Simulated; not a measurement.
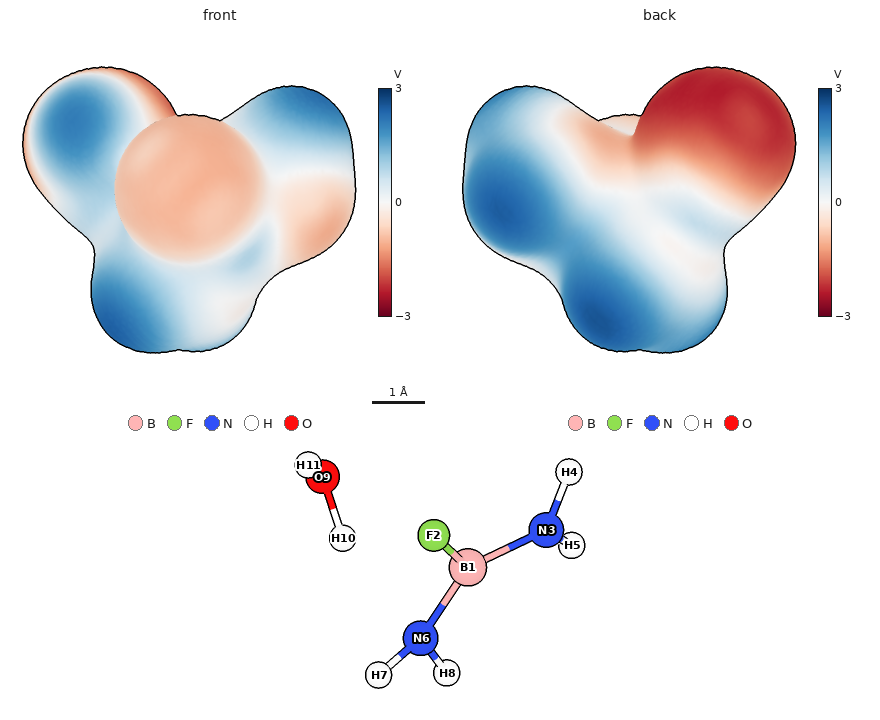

Figure. BFH4N2···H2O. The electrostatic potential painted on the density surface at 0.004 e/bohr³, seen from the front and from behind; red is negative and blue positive. The bare structure is drawn below in the same view.

All numbers below come from RKS PBE/def2-SVP.

```yaml
atoms:
  - { symbol: B, position_ang: [0.0430, -0.3088, -0.2332] }
  - { symbol: F, position_ang: [0.0444, -0.8912, 0.9974] }
  - { symbol: N, position_ang: [1.2680, -0.1734, -0.9249] }
  - { symbol: H, position_ang: [2.1502, -0.3115, -0.4342] }
  - { symbol: H, position_ang: [1.3630, 0.3467, -1.7946] }
  - { symbol: N, position_ang: [-1.2312, 0.1235, -0.7411] }
  - { symbol: H, position_ang: [-2.0808, -0.2876, -0.3521] }
  - { symbol: H, position_ang: [-1.3488, 0.4205, -1.7095] }
  - { symbol: O, position_ang: [-0.3987, 2.2528, 1.1532] }
  - { symbol: H, position_ang: [-0.8889, 1.7450, 0.4662] }
  - { symbol: H, position_ang: [-0.4221, 1.6252, 1.8995] }
```

**Describe the electrostatic potential map.**

The most negative region (about −2.3 V) lies over O9, the most positive (about +2.5 V) over H5 and H8. O9 is a likely acceptor of a hydrogen bond.

The PBE/def2-SVP relaxation behind this (11 atoms in its input) took 2 min of wall time on 2 threads of AMD EPYC (Zen 3), with a peak memory of 0.16 GiB. Command: `dft run input.yaml --threads 2 --pin off --max-ram 3072MiB --backend cpu --events-out ev --progress --plain --runs-dir out`. The host was shared, so the time is rough. The program was a development build.
